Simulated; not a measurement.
# Scatterers in a linear Mg-H chain, part 2 of 4

Which defect blocks the current most, and in which spin?

DFT PBE, plane waves, PAW; relaxation of a chain's period (the session's first sound run).

So far. Step 2 (Relaxing the period): The cell's length comes to 4.023 Å with no moment. That is +21 % against the start, more than a small adjustment.

## Step 3: Bands of the perfect wire

This step: DFT PBE, plane waves, PAW; channels and complex bands of a perfect chain.

At the relaxed period the Bloch states of the perfect chain are found at each energy: those that move forward count the open channels, and those that decay describe how a disturbance dies away inside the wire itself. An energy step of 0.035 eV is under the 0.039 eV that the program asks for its thermal average at 300 K.

File input.yaml:

```yaml
crystal:
  lattice:
    - [7.5, 0.0, 0.0]
    - [0.0, 7.5, 0.0]
    - [0.0, 0.0, 4.0226102247]
  atoms:
    - { symbol: Mg, position: [0.5, 0.5, 0.0] }
    - { symbol: H, position: [0.5, 0.5, 0.5] }
kpoints:
  mp_grid: { grid: [1, 1, 20] }
scf:
  occupations: { method: fermi_dirac, width: 0.05 }
hamiltonian:
  xc: pbe
output:
  transmission:
    e_range: [-2, 2]
    de: 0.035
    kmesh: [1, 1]
    reduced_basis: true
    leads: [[0, 0]]
```

Run with:

```
$ dft run input.yaml --threads 4 --pin off --max-ram 8192MiB --backend cpu --events-out ev --progress --plain --runs-dir out
```

Numbers of over 12 decimals in the logs are rounded to 6 here.

The program printed:

```text
[...]
Crystal: 2 atoms, lattice volume = 226.272 Å³
Basis set: ecut = 420 eV, 4437 PW (Γ)
Bands: 10, of which v1, the nominal top of the filled ones, is band 6 counted from 1 (5 counted from 0)
Symmetry: 16 space group operations
[...]
k-points: 11 of 20
[...]
SCF iter   1: F=—  HF=-1938.003662 eV  |F-HF|=—  |Δ(HF+E_count)|=         —  Δρ=1.81e-3  dr2=2.26e-2  ethr=1.77e-3  ⟨swp⟩=6.6  Hψ=800  notcnv=0
[...]
SCF iter   6: F=-1938.009630 eV  HF=-1938.009630 eV  |F-HF|=2.07e-9  |Δ(HF+E_count)|=   2.82e-7  Δρ=1.35e-6  dr2=2.51e-9  ethr=9.09e-10  ⟨swp⟩=4.4  Hψ=446  notcnv=0
SCF 1 converged in 6 iterations: F = -1938.009630 eV  dr2 = 2.51e-9
[...]
transmission: 5 of 30 steps passed
transmission: 10 of 30 steps passed
[...]
transmission: 30 of 30 steps passed
SCF converged after 6 iterations
Free energy (F): -1938.009630 eV
[...]
Internal energy: -1938.002520 eV  (E = F + TS)
E sigma→0 (E₀):  -1938.006075 eV
Entropy (-TS):   -0.007110 eV (-3.555 meV/atom)
Fermi energy:    -1.368697 eV
[...]
--- Band table (eV; the first three rows and the last of 11) ---
[...]
--- Transmission ---
  basis      : 497 plane waves across, 5 finite elements along
  points     : 1, standing for a mesh of 1 x 1
  filling    : by the input's occupations and mesh, since the crystals that have channels conduct as metals do. If one of these is a semiconductor, that mesh has misplaced its level
  energies   : 115 from -2.000000 to 1.990000 eV about the Fermi level, 0.035000 eV apart; the leads are filled to 0.000000 eV, and channels, transmission and decay are at -0.005000 eV
  crystal 0  : Mg1H1, at the sites [0, 0], period 4.0226 Å: whole cells are its period
    offset         : up to 0.0000 Å between an atom of the period and one for which it stands
    filled         : 0.5 meV over the level at which it is neutral
    channels       : 1.000000e0 a spin
    conductance    : 1.3774e14 S/m² at 300 K; may be off by some 0.0 % by where its bands' edges are placed, 0.0 % from the distance to neutral
```

The job ended after 2.5 s (4 threads of AMD EPYC 9R45, shared host; peak memory 0.48 GiB; 7.8 s of CPU time).

In the SCF lines HF is the Harris–Foulkes energy and dr2 the Hartree energy of the density residual, in eV; the loop may stop once dr2 is under the threshold and the program's other checks hold. Hψ counts applications of the Hamiltonian.

Numbers from this step:

```yaml
energy_at_zero_smearing: -1938.0061 eV
channels_at_the_energy_nearest_the_fermi_level_one_spin: 1
conductance_of_the_lead_as_this_run_defines_it: 1.0000 G₀
band_gap: 0 eV
```

The open channels of the lead, one spin by energy, zero at the Fermi level:

```
energy (eV)  open channels of the lead, one spin
    -1.5100                                    0
    -1.2650                                    1
    -0.9850                                    1
    -0.7400                                    1
    -0.4950                                    1
    -0.2500                                    1
    -0.0050                                    1
     0.2400                                    1
     0.4850                                    1
     0.7650                                    0
     1.0100                                    2
     1.2550                                    2
     1.5000                                    2
     1.7450                                    2
```

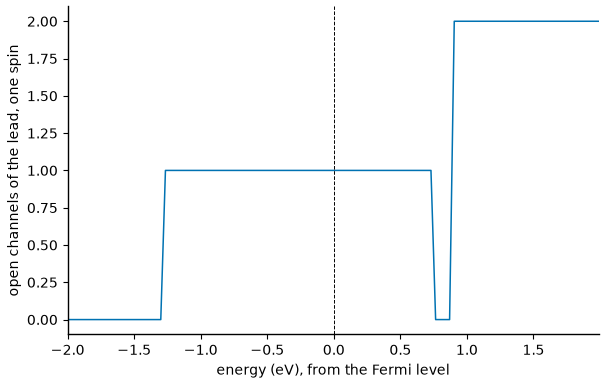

Open channels of the lead, one spin, plotted against energy.

The slowest values at each energy, most degenerate partners merged, listed up to 1.5 1/Å. Table of Im kz of the slowest decaying states by energy, zero at the Fermi level:

```
energy (eV)  decay 1 (Å⁻¹)  decay 2 (Å⁻¹)  decay 3 (Å⁻¹)  decay 4 (Å⁻¹)
     -2.000          0.221          0.894          0.943           1.14
     -1.510          0.134          0.816          0.872           1.08
     -0.985          0.722          0.787           1.01           1.23
     -0.495          0.620          0.698          0.947           1.18
     -0.005          0.499          0.591          0.876           1.12
      0.485          0.333          0.447          0.798           1.06
      1.010          0.245          0.706          0.992           1.04
      1.500          0.236          0.608          0.925          0.974
```

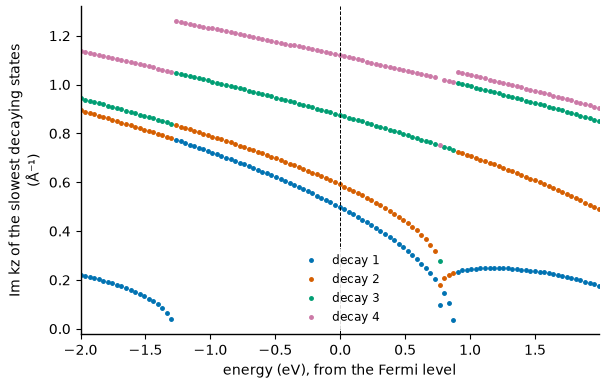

Im kz of the slowest decaying states, plotted against energy.

By hand: the program gives 1.3774 × 10^14 S/m² over the cell's cross-section of 56.25 Å² = 5.625 × 10^-19 m², so one cell conducts 7.748 × 10^-5 S. Divided by G0 = 2e²/h = 7.748 × 10^-5 S this is 1.000 G0, a resistance of 12.9 kΩ.

At the computed energy nearest the Fermi level there are 1 channel a spin, and the thermal average gives 1.000 G₀.

## Step 4: Relaxation of the scattering region

This step: DFT PBE, plane waves, PAW; relaxation of a junction in a chain, ends held.

System of this step: linear Mg-H chain, two Mg replaced by Ir, 2 periods apart. The cell holds 18 atoms: 7 Mg, 9 H and 2 Ir. Its edges and angles: a = 7.500 Å, b = 7.500 Å, c = 36.203 Å, α = 90.0°, β = 90.0°, γ = 90.0°. Regions: held atoms, 12 atoms (6 Mg and 6 H); free atoms, 6 atoms (2 Ir, 3 H and 1 Mg). Vacuum lies along a and b. The structure's axis is c.

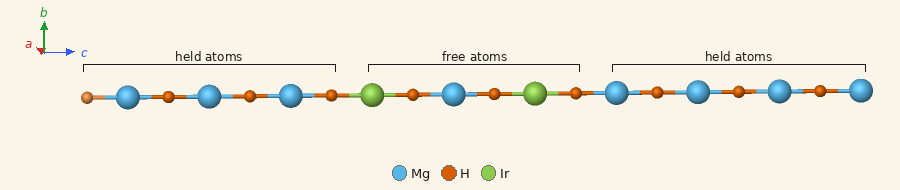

The cell of this step (magnesium blue, hydrogen orange, iridium green). Some periodic images of atoms are drawn too.

6 atoms at the defect are free to relax, while 12 stay where the perfect chain has them, so that the ends still repeat as a lead.

File input.yaml:

```yaml
crystal:
  lattice:
    - [7.5, 0.0, 0.0]
    - [0.0, 7.5, 0.0]
    - [0.0, 0.0, 36.2034920225]
  atoms:
    - { symbol: Mg, position: [0.5, 0.5, 0.0] }
    - { symbol: H, position: [0.5, 0.5, 0.055555556] }
    - { symbol: Mg, position: [0.5, 0.5, 0.111111111] }
    - { symbol: H, position: [0.5, 0.5, 0.166666667] }
    - { symbol: Mg, position: [0.5, 0.5, 0.222222222] }
    - { symbol: H, position: [0.5, 0.5, 0.277777778] }
    - { symbol: Ir, position: [0.5, 0.5, 0.333333333], spin: 1.0 }
    - { symbol: H, position: [0.5, 0.5, 0.388888889] }
    - { symbol: Mg, position: [0.5, 0.5, 0.444444444] }
    - { symbol: H, position: [0.5, 0.5, 0.5] }
    - { symbol: Ir, position: [0.5, 0.5, 0.555555556], spin: 1.0 }
    - { symbol: H, position: [0.5, 0.5, 0.611111111] }
    - { symbol: Mg, position: [0.5, 0.5, 0.666666667] }
    - { symbol: H, position: [0.5, 0.5, 0.722222222] }
    - { symbol: Mg, position: [0.5, 0.5, 0.777777778] }
    - { symbol: H, position: [0.5, 0.5, 0.833333333] }
    - { symbol: Mg, position: [0.5, 0.5, 0.888888889] }
    - { symbol: H, position: [0.5, 0.5, 0.944444444] }
magnetization:
  spin_polarized: true
kpoints:
  mp_grid: { grid: [1, 1, 2] }
scf:
  occupations: { method: fermi_dirac, width: 0.05 }
hamiltonian:
  xc: pbe
relax:
  constraints: [{ sites: [0, 1, 2, 3, 4, 5, 12, 13, 14, 15, 16, 17] }]
  f_tol: 0.03
  max_steps: 40
```

The program printed:

```text
Warning: crystal.symmetry: narrowed to the stabiliser of the relax constraints — unitary ops 16 → 8; lowered at sites 5, 11 (the operations that carried what is held of a site onto what its image site leaves free; the constrained walk keeps no symmetry that its constraints do not admit)
[...]
Crystal: 18 atoms, lattice volume = 2036.446 Å³
Basis set: ecut = 420 eV, 39865 PW (Γ), exchange–correlation on 108×108×486 points (8 copies of the dense FFT grid, shifted against one another)
Bands: 76, of which v1, the nominal top of the filled ones, is band 57 counted from 1 (56 counted from 0)
Symmetry: 8 space group operations
k-points: 2
[...]
Starting moments: Σ|m| = 2 μB on 2 of 18 sites
[...]
SCF iter   1: F=—  HF=-37462.468923 eV  |F-HF|=—  |Δ(HF+E_count)|=         —  Δρ=1.49e-2 (↑1.31e-2 ↓1.49e-2)  dr2=9.42e1  dr2_m=1.07e-1  M=1.507 μB ∫|m|=1.646 μB  β_m=0.30  ethr=3.10e-3  ⟨swp⟩=7.5  Hψ=1251  notcnv=0  defer=5
[...]
SCF iter   2: F=—  HF=-37460.156692 eV  |F-HF|=—  |Δ(HF+E_count)|=    2.31e0  Δρ=9.71e-3 (↑9.71e-3 ↓9.47e-3)  dr2=5.09e1  dr2_m=1.04e-1  M=1.783 μB ∫|m|=1.894 μB  β_m=0.64  ethr=3.10e-3  ⟨swp⟩=5.5  Hψ=515  notcnv=0  defer=32
[...]
spin=Collinear: Resta preconditioning applied to the charge; magnetization (m = ρ↑ − ρ↓) channel mixes plain (no charge-response kernel on spin).
SCF iter   3: F=—  HF=-37461.194608 eV  |F-HF|=—  |Δ(HF+E_count)|=    1.04e0  Δρ=1.20e-2 (↑6.36e-3 ↓1.20e-2)  dr2=2.09e2  dr2_m=3.88e-1  M=3.706 μB ∫|m|=3.824 μB  β_m=0.40  ethr=3.10e-3  ⟨swp⟩=10.0  Hψ=1323  notcnv=0  defer=31  recentre
[...]
SCF iter  34: F=-37457.720812 eV  HF=-37457.720825 eV  |F-HF|=1.26e-5  |Δ(HF+E_count)|=   3.50e-6  Δρ=1.15e-5 (↑2.55e-6 ↓1.15e-5)  dr2=1.41e-5  dr2_m=7.77e-7  M=3.784 μB ∫|m|=3.899 μB  ethr=1.38e-8  ⟨swp⟩=1.2  Hψ=632  notcnv=0
SCF 1 converged in 34 iterations: F = -37457.720812 eV  dr2 = 1.41e-5
[...]
relax step   1: F+E_penalty+E_count = -37457.72081195 eV  Δ(F+E_penalty+E_count) = +0.000e0 eV  max|allowed force component| = 1.405e0 eV/Å  Δτ_max = 0.0000 Å  (34 SCF iters, dr2 threshold 2.25e-5 eV, accepted)
[...]
SCF iter   1: F=—  HF=-37458.299997 eV  |F-HF|=—  |Δ(HF+E_count)|=         —  Δρ=2.45e-3 (↑1.56e-3 ↓2.45e-3)  dr2=3.72e-1  dr2_m=1.24e-2  M=3.852 μB ∫|m|=3.965 μB  β_m=0.30  ethr=2.76e-4  ⟨swp⟩=1.0  Hψ=904  notcnv=0  defer=24
eigensolver tolerance schedule calibrated: the retry pair's looser diagonalisation under-reported the residual by θ = 0.16 (0.15/decade); ethr = c·dr2/N_el runs at the constant in force after the calibration composes with the one it found (an armed cap, an earlier calibration), c = 4.2e-2
[...]
SCF iter   2: F=—  HF=-37458.274359 eV  |F-HF|=—  |Δ(HF+E_count)|=   2.56e-2  Δρ=1.67e-3 (↑1.07e-3 ↓1.67e-3)  dr2=1.90e-1  dr2_m=6.28e-3  M=3.855 μB ∫|m|=3.970 μB  β_m=0.59  ethr=1.38e-4  ⟨swp⟩=2.0  Hψ=337  notcnv=0  defer=24
[...]
SCF iter   6: F=-37458.258504 eV  HF=-37458.258538 eV  |F-HF|=3.49e-5  |Δ(HF+E_count)|=   8.48e-6  Δρ=1.80e-5 (↑1.02e-5 ↓1.80e-5)  dr2=4.21e-5  dr2_m=1.61e-6  M=3.883 μB ∫|m|=4.005 μB  ethr=3.70e-8  ⟨swp⟩=2.2  Hψ=972  notcnv=0
SCF 2 converged in 6 iterations: F = -37458.258504 eV  dr2 = 4.21e-5
[...]
relax step   2: F+E_penalty+E_count = -37458.25850352 eV  Δ(F+E_penalty+E_count) = -5.377e-1 eV  max|allowed force component| = 1.011e0 eV/Å  Δτ_max = 0.1950 Å  (6 SCF iters, dr2 threshold 1.00e-4 eV, accepted)
SCF iter   1: F=—  HF=-37458.538658 eV  |F-HF|=—  |Δ(HF+E_count)|=         —  Δρ=1.84e-3 (↑1.36e-3 ↓1.84e-3)  dr2=3.41e-1  dr2_m=4.94e-3  M=3.950 μB ∫|m|=4.071 μB  β_m=0.30  ethr=2.07e-3  ⟨swp⟩=2.5  Hψ=508  notcnv=0  defer=24
[...]
SCF iter   8: F=-37458.497515 eV  HF=-37458.497523 eV  |F-HF|=7.33e-6  |Δ(HF+E_count)|=   1.08e-6  Δρ=1.24e-5 (↑2.04e-6 ↓1.24e-5)  dr2=8.49e-6  dr2_m=8.44e-7  M=3.948 μB ∫|m|=4.093 μB  ethr=3.83e-8  ⟨swp⟩=2.0  Hψ=675  notcnv=0
SCF 3 converged in 8 iterations: F = -37458.497515 eV  dr2 = 8.49e-6
relax step   3: F+E_penalty+E_count = -37458.49751547 eV  Δ(F+E_penalty+E_count) = -2.390e-1 eV  max|allowed force component| = 5.526e-1 eV/Å  Δτ_max = 0.1949 Å  (8 SCF iters, dr2 threshold 6.39e-5 eV, accepted)
[... from here on, the SCF cycles and remarks between the steps are left out ...]
relax step   4: F+E_penalty+E_count = -37458.59322107 eV  Δ(F+E_penalty+E_count) = -9.571e-2 eV  max|allowed force component| = 3.717e-1 eV/Å  Δτ_max = 0.1957 Å  (8 SCF iters, dr2 threshold 9.12e-5 eV, accepted)
relax step   5: F+E_penalty+E_count = -37458.64264043 eV  Δ(F+E_penalty+E_count) = -4.942e-2 eV  max|allowed force component| = 1.775e-1 eV/Å  Δτ_max = 0.1935 Å  (15 SCF iters, dr2 threshold 4.13e-5 eV, accepted)
relax step   6: F+E_penalty+E_count = -37458.69734543 eV  Δ(F+E_penalty+E_count) = -5.471e-2 eV  max|allowed force component| = 1.745e-1 eV/Å  Δτ_max = 0.1958 Å  (19 SCF iters, dr2 threshold 7.18e-6 eV, accepted)
relax step   7: F+E_penalty+E_count = -37458.76945386 eV  Δ(F+E_penalty+E_count) = -7.211e-2 eV  max|allowed force component| = 2.031e-1 eV/Å  Δτ_max = 0.1976 Å  (20 SCF iters, dr2 threshold 6.95e-6 eV, accepted)
relax step   8: F+E_penalty+E_count = -37458.85799101 eV  Δ(F+E_penalty+E_count) = -8.854e-2 eV  max|allowed force component| = 1.981e-1 eV/Å  Δτ_max = 0.1951 Å  (17 SCF iters, dr2 threshold 3.99e-5 eV, accepted)
relax step   9: F+E_penalty+E_count = -37458.93981827 eV  Δ(F+E_penalty+E_count) = -8.183e-2 eV  max|allowed force component| = 2.263e-1 eV/Å  Δτ_max = 0.1983 Å  (18 SCF iters, dr2 threshold 3.73e-5 eV, accepted)
relax step  10: F+E_penalty+E_count = -37458.97468615 eV  Δ(F+E_penalty+E_count) = -3.487e-2 eV  max|allowed force component| = 1.661e-1 eV/Å  Δτ_max = 0.2000 Å  (16 SCF iters, dr2 threshold 4.87e-5 eV, accepted)
relax step  11: F+E_penalty+E_count = -37458.97700213 eV  Δ(F+E_penalty+E_count) = -2.316e-3 eV  max|allowed force component| = 5.552e-2 eV/Å  Δτ_max = 0.0738 Å  (14 SCF iters, dr2 threshold 1.49e-5 eV, accepted)
SCF iter   1: F=—  HF=-37458.977425 eV  |F-HF|=—  |Δ(HF+E_count)|=         —  Δρ=4.21e-4 (↑2.04e-4 ↓4.21e-4)  dr2=2.38e-3  dr2_m=6.21e-4  M=3.970 μB ∫|m|=4.452 μB  β_m=0.65  ethr=2.15e-5  ⟨swp⟩=2.0  Hψ=520  notcnv=0  defer=24
[...]
SCF iter  15: F=-37458.977645 eV  HF=-37458.977645 eV  |F-HF|=9.41e-9  |Δ(HF+E_count)|=   5.68e-9  Δρ=5.92e-7 (↑2.91e-7 ↓5.92e-7)  dr2=1.37e-8  dr2_m=2.57e-9  M=3.976 μB ∫|m|=4.457 μB  ethr=1.15e-11  ⟨swp⟩=1.0  Hψ=710  notcnv=0
SCF 12 converged in 15 iterations: F = -37458.977645 eV  dr2 = 1.37e-8
relax step  12: F+E_penalty+E_count = -37458.97764457 eV  Δ(F+E_penalty+E_count) = -6.424e-4 eV  max|allowed force component| = 2.595e-3 eV/Å  Δτ_max = 0.0170 Å  (15 SCF iters, accepted)
an SCF from ferrimagnetic starting moments (0.00, 0.00, 0.00, 0.00, 0.00, 0.00, -1.42, 0.00, 0.00, 0.00, 1.07, 0.00, 0.00, 0.00, 0.00, 0.00, 0.00, 0.00 Bohr magnetons, atom by atom) was not made, so that it is not known whether that order lies lower: the deck asks for what bars it, or types moments that do (magnetization.spin_polarized, in the input reference, names some of the keys), or the run goes by scf.lower_state_search: light, the default, which as a rule tries one only behind a close that has lost an order of both signs, or on which an open d or half-filled 4f shell of a PAW file has lost a moment that was set nearer to Hund's than to what is left; [rest of the remark cut]
SCF converged after 15 iterations
Magnetization: 3.9756 μB (58.4878 up, 54.5122 down)
Absolute magnetization: 4.4575 μB (∫|ρ↑−ρ↓|, with the PAW one-centre terms)
[...]
Per-site moments (μB) at R_I (Å): [(-0.00120007, 0.829663), (-8.860778810563589e-5, 0.829663), (0.00126974, 0.829663), (-0.000259925, 0.829663), (-0.0048481, 0.829663), (-0.012782, 0.705124), (0.617853, 0.679464), (-0.011736, 0.679464), (0.043281, 0.747545), (0.019630, 0.675569), (0.458843, 0.672802), (0.000267874, 0.672802), (-0.00213931, 0.708639), (-0.00459006, 0.829663), (0.000998053, 0.829663), (0.00230516, 0.829663), (-0.000549563, 0.829663), (-0.0013608, 0.829663)]
Free energy (F): -37458.977645 eV
[...]
Internal energy: -37458.855992 eV  (E = F + TS)
E sigma→0 (E₀):  -37458.916818 eV
Entropy (-TS):   -0.121652 eV (-6.758 meV/atom)
Fermi energy:    -1.937299 eV
[...]
--- Forces (eV/Å), atoms counted from 1 ---
  atom   1  Mg    -0.00000000     0.00000000     0.08985560
  atom   2  H      0.00000000     0.00000000    -0.11474525
  atom   3  Mg    -0.00000000     0.00000000    -0.13342331
  atom   4  H      0.00000000     0.00000000     0.48759329
  atom   5  Mg    -0.00000000     0.00000000     0.77632788
  atom   6  H      0.00000000     0.00000000    -0.97161666
  atom   7  Ir    -0.00000000     0.00000000    -0.00036114
  atom   8  H      0.00000000     0.00000000     0.00041195
  atom   9  Mg     0.00000000     0.00000000    -0.00236897
  atom  10  H      0.00000000     0.00000000    -0.00178060
  atom  11  Ir     0.00000000     0.00000000    -0.00036227
  atom  12  H      0.00000000     0.00000000    -0.00259510
  atom  13  Mg    -0.00000000     0.00000000     0.33753209
  atom  14  H     -0.00000000     0.00000000    -0.67908140
  atom  15  Mg     0.00000000     0.00000000     0.14443290
  atom  16  H     -0.00000000     0.00000000     0.18499643
  atom  17  Mg     0.00000000     0.00000000    -0.08598567
  atom  18  H     -0.00000000     0.00000000    -0.02883395
  max |Σ_I F_I| component: 4.18e-6 eV/Å
--- Relaxed structure (12 steps of the walk, 12 accepted, 0 SCFs on fresh bases) ---
  F+E_penalty+E_count = -37458.97764457 eV   max|allowed force component| = 2.595e-3 eV/Å
  atoms:
    - { symbol: Mg, position: [0.5, 0.5, -5.555553914281407e-11] }
    - { symbol: H, position: [0.5, 0.5, 0.055556] }
    - { symbol: Mg, position: [0.5, 0.5, 0.111111] }
    - { symbol: H, position: [0.5, 0.5, 0.166667] }
    - { symbol: Mg, position: [0.5, 0.5, 0.222222] }
    - { symbol: H, position: [0.5, 0.5, 0.277778] }
    - { symbol: Ir, position: [0.5, 0.5, 0.324994] }
    - { symbol: H, position: [0.5, 0.5, 0.370492] }
    - { symbol: Mg, position: [0.5, 0.5, 0.478869] }
    - { symbol: H, position: [0.5, 0.5, 0.528926] }
    - { symbol: Ir, position: [0.5, 0.5, 0.574163] }
    - { symbol: H, position: [0.5, 0.5, 0.619215] }
    - { symbol: Mg, position: [0.5, 0.5, 0.666667] }
    - { symbol: H, position: [0.5, 0.5, 0.722222] }
    - { symbol: Mg, position: [0.5, 0.5, 0.777778] }
    - { symbol: H, position: [0.5, 0.5, 0.833333] }
    - { symbol: Mg, position: [0.5, 0.5, 0.888889] }
    - { symbol: H, position: [0.5, 0.5, 0.944444] }
```

Wall time 67 s (4 threads); peak memory 3.1 GiB; 4.1 min of CPU time.

The steps of the relaxation:

```
step  energy less that of the first step (eV)  largest force component (eV/Å)
   1                                   0.0000                          1.4052
   2                                  -0.5377                          1.0109
   3                                  -0.7767                          0.5526
   4                                  -0.8724                          0.3717
   5                                  -0.9218                          0.1775
   6                                  -0.9765                          0.1745
   7                                  -1.0486                          0.2031
   8                                  -1.1372                          0.1981
   9                                  -1.2190                          0.2263
  10                                  -1.2539                          0.1661
  11                                  -1.2562                          0.0555
  12                                  -1.2568                          0.0026
```

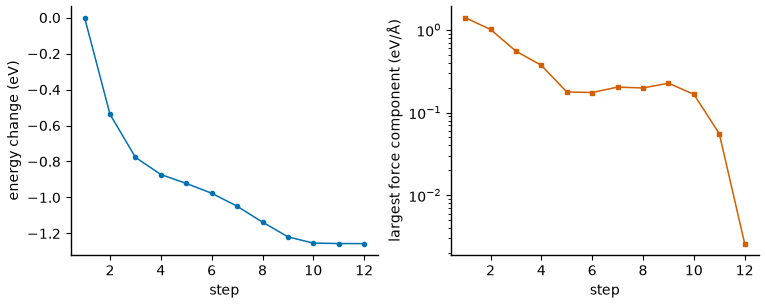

Energy and largest force along the relaxation.

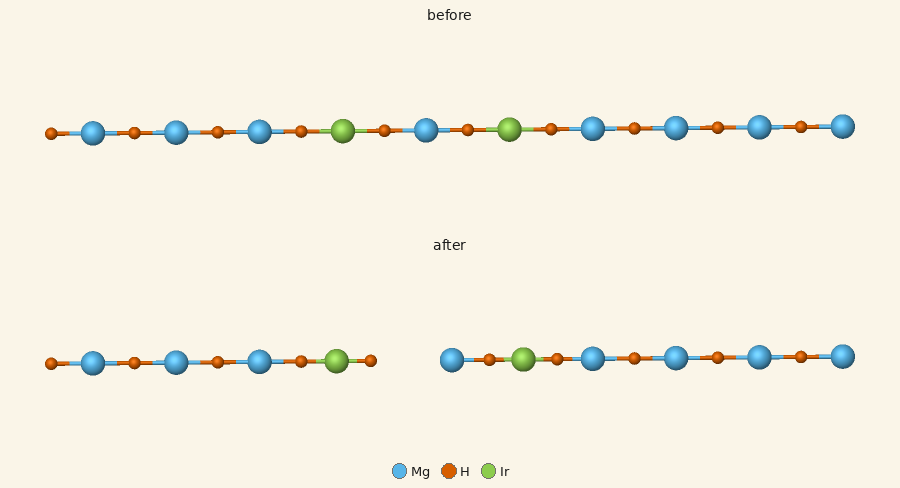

Before and after, at one scale.

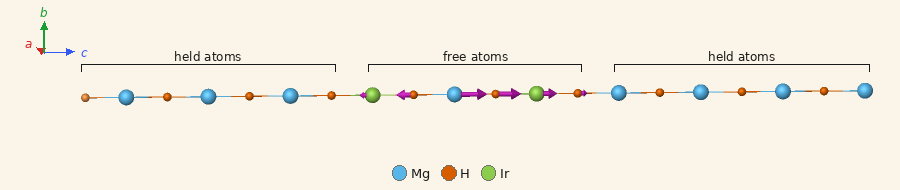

Displacements in the relaxation, scaled; the longest in the cell stands for 1.25 Å. Some periodic images of atoms are drawn too.

The atoms that moved most (Å):

```
atom     dx     dy      dz  length
 Mg9  0.000  0.000   1.246   1.246
 H10  0.000  0.000   1.047   1.047
Ir11  0.000  0.000   0.674   0.674
  H8  0.000  0.000  -0.666   0.666
 Ir7  0.000  0.000  -0.302   0.302
 H12  0.000  0.000   0.293   0.293
```

Numbers from this step:

```yaml
energy_at_zero_smearing: -37458.9168 eV
total_moment: 3.976 μB
absolute_moment: 4.458 μB
```

Site moment by atom:

```
atom  site moment (μB)
 Mg1            -0.001
  H2             0.000
 Mg3             0.001
  H4             0.000
 Mg5            -0.005
  H6            -0.013
 Ir7             0.618
  H8            -0.012
 Mg9             0.043
 H10             0.020
Ir11             0.459
 H12             0.000
Mg13            -0.002
 H14            -0.005
Mg15             0.001
 H16             0.002
Mg17            -0.001
 H18            -0.001
```

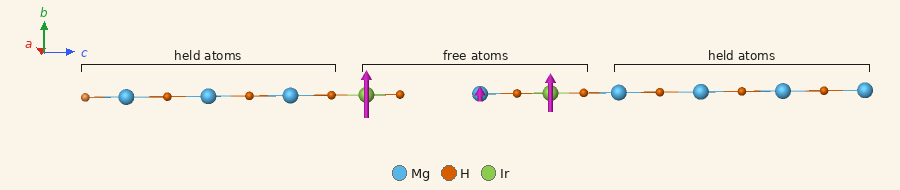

Site moment as arrows, the longest 0.618 μB. Up and down stand for the sign. Arrows give size and sign along the axis of quantisation, drawn up and down the page. Each arrow also spans its atom, so small moments look longer than they are. Some periodic images of atoms are drawn too.

The largest force component on a free atom ends at 0.003 eV/Å, under the limit of 0.03. The first Ir ends nearest to H at 1.65 Å and H at 1.71 Å; its sphere holds +0.62 μB. 1 atom of the wire itself, hydrogen apart, moved by over 0.45 Å, up to 1.25 Å.

[end of part 2 of 4]

[Logs are printed without paths, hosts, clocks, repeated set-up lines and the standing remarks that a program may print on its own settings, such as how far it seeks lower states.]

[Hosts, paths, dates, database ids (printed as entryN), source tags and the programs' standing remarks are cut or masked in the printed files.]
